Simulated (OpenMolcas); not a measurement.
# Single-point calculation, with input and output: SnCl$_{4}$ (part 1 of 3)

System: SnCl$_{4}$, SMILES [Cl][Sn]([Cl])([Cl])[Cl].
Method: CASSCF/ANO-RCC-VDZP, DKH2 (OpenMolcas 26.06).

The geometry comes from this level: PBE0-D4/def2-TZVP.

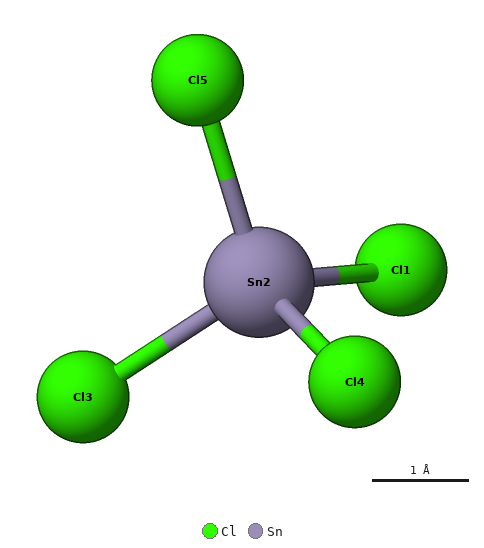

Figure 1. The input geometry (ball-and-stick view, seen at a tilt; atoms are numbered from 1 in the order of the input). Sticks mark near contacts.

Results in brief

- outcome: converged
- total energy: −8016.346356 hartree
- CASSCF energy: −8016.346356 hartree
- basis functions: 115
- hardware: 1 thread of Intel Xeon @ 2.50GHz (Skylake/Cascade Lake), 160 GiB of memory available, shared host
- wall time: 69 s
- peak memory: 0.41 GiB

Remarks

Further notes kept with the run: an active orbital turned away from the chosen space.

Input
```
&GATEWAY
  Coord=geom.xyz
  Basis=ANO-RCC-MB
  Group=NoSym

&SEWARD

&RASSCF
  FileOrb=$CurrDir/step1.LocOrb
  Alter=2
  1 51 59
  1 60 61
  Spin=1
  Nactel=2 0 0
  Inactive=58
  Ras2=2
  OrbListing=Nothing
>>> COPY $Project.RunFile RUNFIL1
>>> COPY $Project.RasOrb INPORB

&GATEWAY
  Coord=geom.xyz
  Basis=ANO-RCC-VDZP
  Group=NoSym
  RICD

&SEWARD
>>> COPY $Project.RunFile RUNFIL2

&EXPBAS

&RASSCF
  FileOrb=$Project.ExpOrb
  Spin=1
  Nactel=2 0 0
  Inactive=58
  Ras2=2
  OrbListing=Nothing
  OrbAppear=Compact
```

File geom.xyz
```
5

Cl    -1.096620    -0.161700     2.000940
Sn    -0.000010     0.000000    -0.000030
Cl     1.898840    -1.273760     0.066050
Cl    -1.361990    -0.748170    -1.678550
Cl     0.559780     2.183620    -0.388420
```

Launched with:
```bash
export MOLCAS_MEM=1860
pymolcas step2.input > step2.log
```

Log
```
--- Start Module: gateway ---

                                              &GATEWAY

                       available to each process: 1.9 GB of memory, 1 thread

++    Symmetry information:
      ---------------------

                    Character Table for C1

                             E
                    a        1  x, y, xy, Rz, z, xz, Ry, yz, Rx, I
--

++    Basis set information:
      ----------------------

      Basis set label: CL.ANO-RCC...3S2P.

      Electronic valence basis set:
      ------------------
      Associated Effective Charge  17.000000 au
      Associated Actual Charge     17.000000 au
      Nuclear Model: Point charge

      Shell  nPrim  nBasis  Cartesian Spherical Contaminant
         s      17       3        X
         p      12       2        X

      Basis set label: SN.ANO-RCC...5S4P2D.

      Electronic valence basis set:
      ------------------
      Associated Effective Charge  50.000000 au
      Associated Actual Charge     50.000000 au
      Nuclear Model: Point charge

      Shell  nPrim  nBasis  Cartesian Spherical Contaminant
         s      22       5        X
         p      19       4        X
         d      13       2                 X

      Basis set label: CL.ANO-RCC...3S2P.

      Electronic valence basis set:
      ------------------
      Associated Effective Charge  17.000000 au
      Associated Actual Charge     17.000000 au
      Nuclear Model: Point charge

      Shell  nPrim  nBasis  Cartesian Spherical Contaminant
         s      17       3        X
         p      12       2        X
--

++    Molecular structure info:
      -------------------------

                    ************************************************
                    **** Cartesian Coordinates / bohr, angstrom ****
                    ************************************************

     Center  Label                x              y              z                     x              y              z
        1      CL1             -2.072311      -0.305569       3.781229             -1.096620      -0.161700       2.000940
        2      SN2             -0.000019       0.000000      -0.000057             -0.000010       0.000000      -0.000030
        3      CL3              3.588288      -2.407058       0.124816              1.898840      -1.273760       0.066050
        4      CL4             -2.573788      -1.413836      -3.172000             -1.361990      -0.748170      -1.678550
        5      CL5              1.057831       4.126444      -0.734007              0.559780       2.183620      -0.388420

                    ***************************************
                    *    InterNuclear Distances / bohr    *
                    ***************************************

               1 CL1           2 SN2           3 CL3           4 CL4           5 CL5
    1 CL1      0.000000
    2 SN2      4.322718        0.000000
    3 CL3      7.058894        4.322668        0.000000
    4 CL4      7.058833        4.322551        7.058800        0.000000
    5 CL5      7.058887        4.322646        7.058855        7.058836        0.000000

                    *******************************************
                    *    InterNuclear Distances / angstrom    *
                    *******************************************

               1 CL1           2 SN2           3 CL3           4 CL4           5 CL5
    1 CL1      0.000000
    2 SN2      2.287484        0.000000
    3 CL3      3.735406        2.287458        0.000000
    4 CL4      3.735373        2.287395        3.735356        0.000000
    5 CL5      3.735402        2.287446        3.735385        3.735375        0.000000
--

            Nuclear Potential Energy           1032.20438588 au

--- Stop Module: gateway /rc=_RC_ALL_IS_WELL_ ---

--- Start Module: seward ---

                                              &SEWARD

                       available to each process: 1.9 GB of memory, 1 thread

               SEWARD will generate:
                  Multipole Moment integrals up to order  2
                  Kinetic Energy integrals
                  Nuclear Attraction integrals (point charge)
                  One-Electron Hamiltonian integrals
                  Velocity integrals
                  Relativistic Douglas-Kroll-Hess integrals:
                    - Parametrization         : EXP
                    - DKH order of Hamiltonian: 2
                    - DKH order of Properties : 0
                         - multipole moment operators
                         - electric potential operators
                         - contact operators
                  Orbital angular momentum around ( -0.0000  -0.0000  -0.0000 )
                  Velocity quadrupole around ( -0.0000  -0.0000  -0.0000 )
                  Atomic mean-field integrals
                  Two-Electron Repulsion integrals

                   Integrals are discarded if absolute value <: 1.00E-14
                   Integral cutoff threshold is set to       <: 1.00E-16

            Nuclear Potential Energy           1032.20438588 au

      Basis set specifications :
      Symmetry species         a
      Basis functions           63

--- Stop Module: seward /rc=_RC_ALL_IS_WELL_ ---
--- Module seward spent 15 seconds ---

--- Start Module: rasscf ---

                                              &RASSCF

                       available to each process: 1.9 GB of memory, 1 thread

      Header of the ONEINT file:
      --------------------------

      OrdInt status: non-squared

      Cartesian coordinates in angstrom:
      -----------------------------------------------------
      No.  Label        X            Y            Z
      -----------------------------------------------------
       1   CL1       -1.09662000  -0.16170000   2.00094000
       2   SN2       -0.00001000   0.00000000  -0.00003000
       3   CL3        1.89884000  -1.27376000   0.06605000
       4   CL4       -1.36199000  -0.74817000  -1.67855000
       5   CL5        0.55978000   2.18362000  -0.38842000
      -----------------------------------------------------
      Nuclear repulsion energy = 1032.20438588

++    Wave function specifications:
      -----------------------------

      Number of closed shell electrons         116
      Number of electrons in active shells       2
      Max number of holes in RAS1 space          0
      Max nr of electrons in RAS3 space          0
      Number of inactive orbitals               58
      Number of active orbitals                  2
      Number of secondary orbitals               3
      Spin quantum number                      0.0
      State symmetry                             1
--

++    Orbital specifications:
      -----------------------

      Symmetry species                           1
                                                 a
      Frozen orbitals                            0
      Inactive orbitals                         58
      Active orbitals                            2
      RAS1 orbitals                              0
      RAS2 orbitals                              2
      RAS3 orbitals                              0
      Secondary orbitals                         3
      Deleted orbitals                           0
      Number of basis functions                 63
--

++    CI expansion specifications:
      ----------------------------

      Number of CSFs                             3
      Number of spin combinations                3
      Number of determinants                     4
      Number of root(s) required                 1
      Root chosen for geometry opt.              1
      CI root used                               1

      highest root included in the CI            1
      max. size of the explicit Hamiltonian      3
--

++    Optimization specifications:
      ----------------------------

      RASSCF algorithm: Conventional
      Maximum number of macro iterations       200
      Maximum number of SX iterations          100
      Threshold for RASSCF energy            1.000E-08
      Threshold for max MO rotation          1.000E-01
      Threshold for max BLB element          1.000E-04
      Level shift parameter                  5.000E-01
      Make Quasi-Newton update
--

      The MO-coefficients are taken from the file:
      step1.LocOrb
      Title:Localised orbitals

      Total molecular charge    0.00

      Molecular orbitals exchanged:
        In symmetry  1 :  51  59
        In symmetry  1 :  60  61

      ************************************************************************************************************************
      *                                            Wave function control section                                             *
      ************************************************************************************************************************

                                         RASSCF iterations: Energy and convergence statistics
                                         ----------------------------------------------------

          iter iter root      energy       change     param      element    value   shift minimum  type update hh:mm:ss
 Nr of preliminary CI iterations:   1
      Total energies have been shifted. Add                -8000.00 au
        1   1   13    1   -16.10927888    0.00E+00  -1.43E-01*  60  61 1 -2.12E-03*  0.00   0.00    SX    NO    0:00:00
        2   1    9    1   -16.11177350   -2.49E-03* -6.56E-02   47  60 1 -4.09E-03*  0.00   0.00    SX    NO    0:00:00
        3   1    8    1   -16.11236193   -5.88E-04* -3.23E-02   47  60 1 -3.63E-03*  0.00   0.00    SX    NO    0:00:00
        4   1    7    1   -16.11254472   -1.83E-04* -1.58E-02   47  60 1 -2.29E-03*  0.00   0.00    SX    NO    0:00:00
        5   1    7    1   -16.11260138   -5.67E-05* -1.43E-02   47  60 1 -1.25E-03*  0.00   1.96    LS   YES    0:00:00
        6   1    7    1   -16.11262486   -2.35E-05*  3.23E-03   47  60 1 -2.70E-04*  0.00   1.30    QN   YES    0:00:00
        7   1    6    1   -16.11262712   -2.26E-06* -7.35E-04   47  60 1  1.08E-04*  0.00   1.11    QN   YES    0:00:00
        8   1    6    1   -16.11262729   -1.75E-07*  8.89E-04   47  60 1  7.50E-05   0.00   1.35    QN   YES    0:00:00
        9   1    5    1   -16.11262733   -3.89E-08* -1.54E-04   47  60 1  1.27E-05   0.00   1.05    QN   YES    0:00:00
       10   1    5    1   -16.11262734   -2.80E-09   4.79E-05   59  63 1 -4.37E-06   0.00   1.35    QN   YES    0:00:00
      Convergence after 10 iterations
       11   1    5    1   -16.11262734   -5.18E-10   4.79E-05   56  62 1  1.46E-06   0.00   1.35    QN   YES    0:00:00

      ************************************************************************************************************************
                                                      Wave function printout:
                       occupation of active orbitals, and spin coupling of open shells (u,d: Spin up or down)
      ************************************************************************************************************************

      Note: transformation to natural orbitals
      has been made, which may change the order of the CSFs.

      printout of CI-coefficients larger than  0.05 for root  1
      energy=   -8016.112627
      conf/sym  11     Coeff  Weight
             1  20   0.99393 0.98790
             3  02  -0.10999 0.01210

      Natural orbitals and occupation numbers for root  1
      sym 1:   1.975805   0.024195

      ************************************************************************************************************************
      *                                                    Final results                                                     *
      ************************************************************************************************************************

++    Final optimization conditions:
      ------------------------------

      Average CI energy                           -8016.11262734
      RASSCF energy for state  1                  -8016.11262734
      Super-CI energy                                -0.00000000
      RASSCF energy change                           -0.00000000
      Max change in MO coefficients              -6.671E-05
      Max non-diagonal density matrix element     4.786E-05
      Maximum BLB matrix element                  1.463E-06
      (orbital pair  56,  62 in symmetry   1)
      Norm of electronic gradient            5.113E-06
--

      Final state energy(ies):
      ------------------------

::    RASSCF root number  1 Total energy:  -8016.11262734
      Von Neumann Entropy (Root   1) =  0.09440

      Mulliken population analysis for root number:  1
      -----------------------------------------------

++    Molecular charges:
      ------------------

      Mulliken charges per centre
      ---------------------------

                CL1     SN2     CL3     CL4     CL5
      Total   17.3332 48.5592 17.3692 17.3692 17.3692

      N-E     -0.3332  1.4408 -0.3692 -0.3692 -0.3692

      Total electronic charge=  118.000000

      Total            charge=   -0.000000
--

      Expectation values of various properties for root number:  1
      -----------------------------------------------------------

++    Molecular properties:
      ---------------------

      Charge (e):
                      =   -0.0000
      Dipole Moment (debye):
      Origin of the operator (angstrom)=   -0.0000   -0.0000   -0.0000
                   X= -1.6056E-01               Y= -2.3641E-02               Z=  2.9246E-01           Total=  3.3447E-01
      Quadrupole Moment (debye*angstrom):
      Origin of the operator (angstrom)=   -0.0000   -0.0000   -0.0000
                  XX= -8.7207E+01              XY=  3.4717E-02              XZ= -4.2933E-01              YY= -8.7437E+01
                  YZ= -6.3327E-02              ZZ= -8.6658E+01
      In traceless form (debye*angstrom)
                  XX= -1.5903E-01              XY=  5.2076E-02              XZ= -6.4400E-01              YY= -5.0442E-01
                  YZ= -9.4990E-02              ZZ=  6.6345E-01
--

      LoProp population analysis for root number:  1
      -----------------------------------------------

++    LoProp analysis:
      ----------------

++    Static properties:
      ------------------

      LoProp Charges per center

                   CL1      SN2      CL3      CL4      CL5
      Nuclear     17.0000  50.0000  17.0000  17.0000  17.0000
      Electronic -17.2478 -48.9119 -17.2801 -17.2801 -17.2801

      Total       -0.2478   1.0881  -0.2801  -0.2801  -0.2801
--

      Natural Bond Order analysis for root number:  1
```
